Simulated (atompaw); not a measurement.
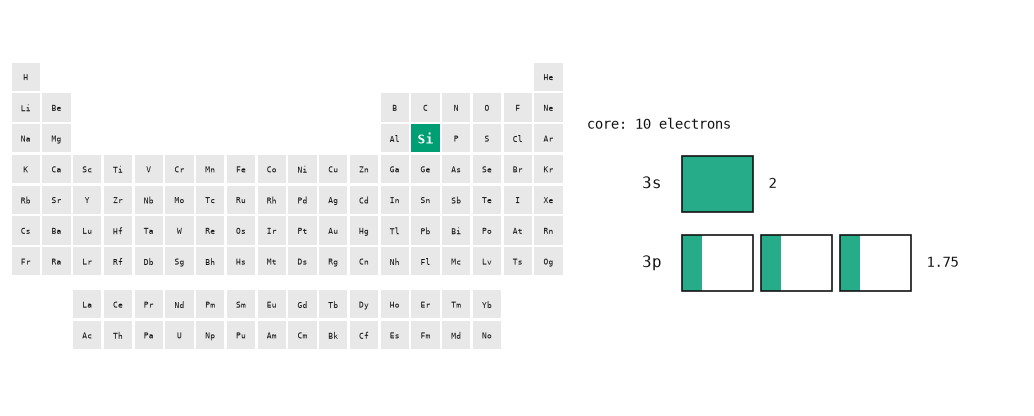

*Left, the place of silicon in the periodic table; right, the valence shells of the reference configuration: a box for each of the 2l + 1 orbitals, shaded by the share of the shell that is filled, with the electron count at the right.*

## Si: pseudopotential generation

Silicon (Si, Z = 14), core [Ne], reference valence 3s2 3p1.75 (an ion of charge +0.25), valence charge 4. Computed at this level: PAW (atompaw) potential, PBEsol, scalar-relativistic, made with atompaw 4.2.0.5.

### Input
```
Si 14
GGA-PBESOL scalarrelativistic loggrid 1500 logderivrange -3 5 201
3 3 0 0 0 0
3 1 1.75
0 0 0
c
c
v
c
v
2
2.75 2.75 2.40 1.70
y
1.3
n
y
1.7
n
y
0.05
y
0.8
n
custom rrkj vanderbiltortho sinc
3 0 troulliermartins
2.75
2.10
2.75
2.75
2.75
2.75
```

The lines that ask for output files, and the closing END, are left off the end of the input.

Run as:
```bash
atompaw < Si.input > Si.log
```

### The program's output
```
 Completed calculations for Si (AE)

 Exchange-correlation type: GGA, Perdew-Burke-Ernzerhof modified (PBEsol)

 Radial integration grid is logarithmic
 r0 =   5.6515946E-04 h =   7.9122324E-03   n =      1500 rmax =   8.0000000E+01

 Scalar relativistic calculation

 AEatom converged in  23 iterations
   nz     =  14.00
   delta  =       7.379382970556E-17

 All Electron Orbital energies:
  n  l      occupancy      energy
  1  0      2.0000000E+00 -1.3115743E+02
  2  0      2.0000000E+00 -1.0382075E+01
  3  0      2.0000000E+00 -9.3120035E-01
  2  1      6.0000000E+00 -7.1701362E+00
  3  1      1.7500000E+00 -4.2625332E-01

 Total energy
   Total                    :     -578.50684085999228

 ---
 Completed calculations for Si (SC)

 Exchange-correlation type: GGA, Perdew-Burke-Ernzerhof modified (PBEsol)

 Radial integration grid is logarithmic
 r0 =   5.6515946E-04 h =   7.9122324E-03   n =      1500 rmax =   8.0000000E+01

 Scalar relativistic calculation

 SCatom converged in   1 iterations
   nz     =  14.00
   delta  =       2.171872116487E-17

 Valence Electron Orbital energies:
  n  l      occupancy      energy
   3  0      2.0000000E+00 -9.3120035E-01
   3  1      1.7500000E+00 -4.2625333E-01

 Total energy
   Total                    :     -578.50684085956357
   Valence                  :      -45.12612603669594

 PAW parameters:
       lmax =            2
         rc =    2.7707858661296823
        irc =         1075
   rc_shape =    2.7707858661296823
    rc_vloc =    2.4029077890855985
    rc_core =    1.7097689905271958
   Vloc: Norm-conserving Troullier-Martins with l= 3;e=   0.0000E+00
   Projector type: RRKJ pseudization + Vanderbilt ortho.
   Sinc^2 compensation charge shape zeroed at rc

 Number of basis functions     6
 No.   n  nodes  l      Energy         Cp coeff         Occ
  1    3    2    0   -0.9312003E+00  0.7621660E+01  0.2000000E+01
  2  999    3    0    0.1300000E+01  0.2634571E+01  0.0000000E+00
  3    3    1    1   -0.4262533E+00 -0.1772143E+02  0.1750000E+01
  4  999    2    1    0.1700000E+01 -0.1236083E+01  0.0000000E+00
  5  999    0    2    0.5000000E-01  0.3849697E+03  0.0000000E+00
  6  999    1    2    0.8000000E+00  0.5936107E+02  0.0000000E+00

 Eigenvalues of overlap operator (in the basis of projectors):
    1        1.32188915E-01
    2        2.78635324E-01
    3        3.75161035E-01
    4        8.35694354E+00
    5        8.51277845E+00
    6        1.54513573E+04

 Orbital leakage outside PAW augmentation regions
   orb  is_core?  %out_of_sphere
   1 0    T           0.00
   2 0    T           0.00
   3 0    F          20.14
   2 1    T           0.00
   3 1    F          40.44

 Summary of PAW energies
   Total valence energy     :    -45.12613050015855
   Smooth energy            :     -0.09952987314881
   One center               :    -45.02660062700973
   Smooth kinetic           :      2.98407778514498
   Vloc energy              :     -1.72349860165164
   Smooth exch-corr         :     -2.81255910011396
   One-center xc            :    -37.26692583708132
```

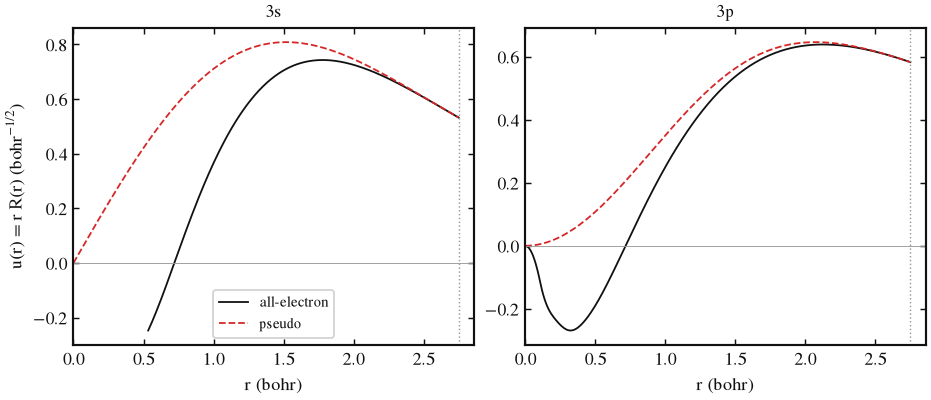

*Pseudo-waves (dashed) against the all-electron radial functions (solid). Dotted lines mark the matching radii. The innermost oscillations of some all-electron curves aren't drawn.*

Pseudo-waves: 3s has no node; 3p has no node.

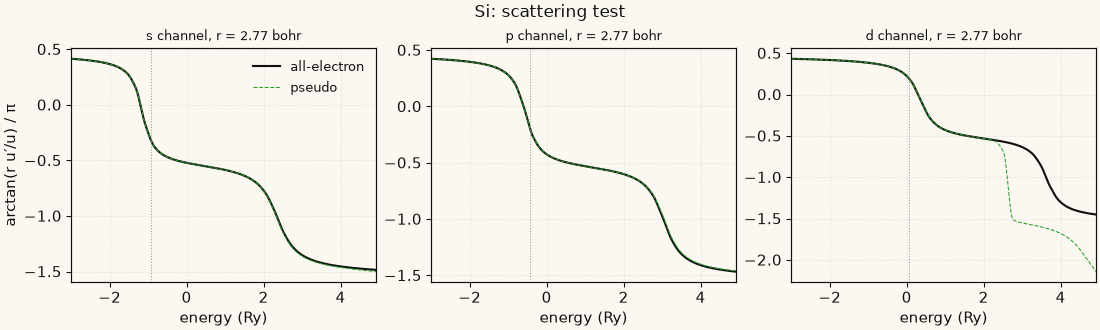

*Unwrapped phase arctan(r u′/u) in units of π against energy, all-electron (solid) and pseudo (dashed); the pseudo phase is matched to the all-electron one at the reference energy. Here u = r R(r). A near-vertical step is a level narrower than the spacing of the points behind the curves. The dotted line marks the reference energy of the channel.*

- First channel to depart above its reference energy: the d channel: its phase error passes 0.05 rad 2.3 Ry above its reference energy, against 3.4 Ry for p.
- Ghost states: Going away from the reference energies, the phases part by more than π/2 in: d at about 2.6 Ry (above its reference energy, pseudo phase lower). Such a step is either a state that only one of the two atoms has or an ordinary level shifted in energy. The separate test gives: no ghost state below the valence levels in the s, p, d, f channels.

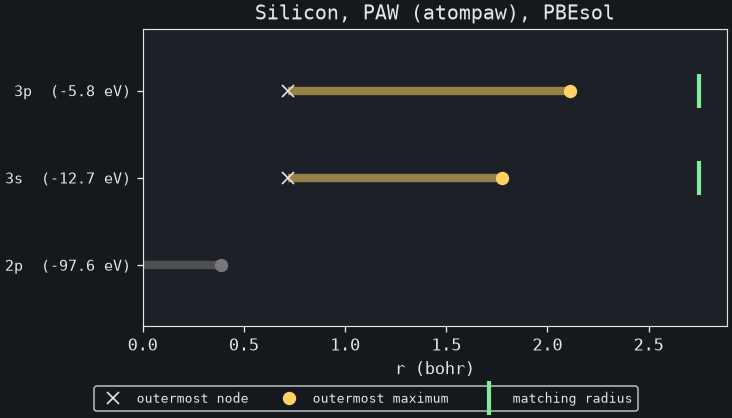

*Outer shells of the all-electron reference atom: each bar runs from the outermost node (or the nucleus) to the outermost maximum of u(r); the tick is the radius chosen for the pseudo-wave. Shells without a tick have no pseudo-wave of their own. Levels, nodes and maxima are from ld1.x, scalar-relativistic.*

- Radii against the shells: 3s: 2.75 bohr, outside the maximum; 3p: 2.75 bohr, outside the maximum.

### Summary

- outcome: generated
- cutoffs needed: 6 Ry or less and 10 Ry (the cutoffs, on a coarse ladder, from which the occupation-weighted sum of valence levels, in a spherical-Bessel basis at the reference potential, stays within 10 and 1 mRy of its value at 400 Ry); ghost states and empty shells don't enter this sum
- ghost test: no ghost state below the valence levels in the s, p, d, f channels (spherical-Bessel basis up to 400 Ry, 20 bohr box)
- lowest eigenvalue of the overlap operator S in a Bessel basis (separate test): 0.26 (p channel)
- overlap eigenvalues printed by atompaw (projector basis): 0.132, 0.279, 0.375, 8.36, 8.51, 1.55e+04
- share of each valence orbital outside the PAW sphere: 3s 20 %, 3p 40 %
- range over which the phases arctan(r u′/u) at the test radius agree within 0.05 rad (a looser test near the poles than one of phase shifts): s: up to about 4.9 Ry; p: up to about 3.0 Ry; d: up to about 2.3 Ry
- valence energy, all-electron and PAW: −45.1261 and −45.1261 Ry
- hardware: 1 CPU thread, shared host
- wall time: 1.2 s
